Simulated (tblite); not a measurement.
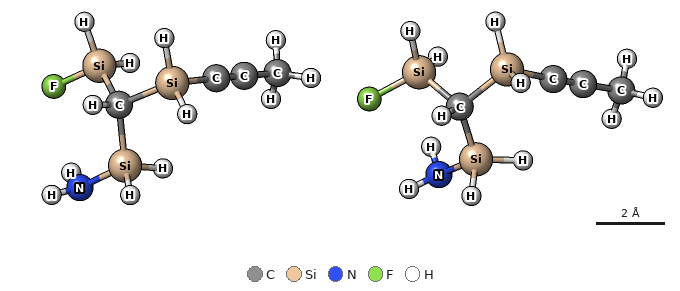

Two geometries of C4H12FNSi3, drawn at one scale. One is the start of a relaxation, the other its converged end. The picture is a ball-and-stick view, seen at a tilt.

Level of theory: tblite 0.8.0, GFN2-xTB geometry optimisation, gas phase. 

Question: Which one is relaxed?

Answer: The left one is the relaxed one. The F atom moves most after the best rigid fit: 1.26 Å. Largest moves by element: F 1.26 Å, H 1.03 Å, N 0.93 Å, Si 0.79 Å, C 0.53 Å. Some distances before and after: C–Si 1.843 → 1.917 Å, N–Si 1.796 → 1.724 Å, F–Si 1.686 → 1.624 Å, C–C 1.489 → 1.446 Å. Bond angles that change, for instance: F–Si–H 113.6° → 103.4°, C–Si–H 106.1° → 114.1°, H–Si–H 106.2° → 113.1°. Among other motions, groups turn about C–Si by about 40°, C–Si by about 35°. Over 147 geometry steps the energy falls by 0.711 eV.

The GFN2-xTB geometry optimisation behind this (21 atoms in its input) took 2.9 s (wall time) on one thread of Arm Neoverse N1, with a peak memory of 0.18 GiB. The host was shared with other jobs.
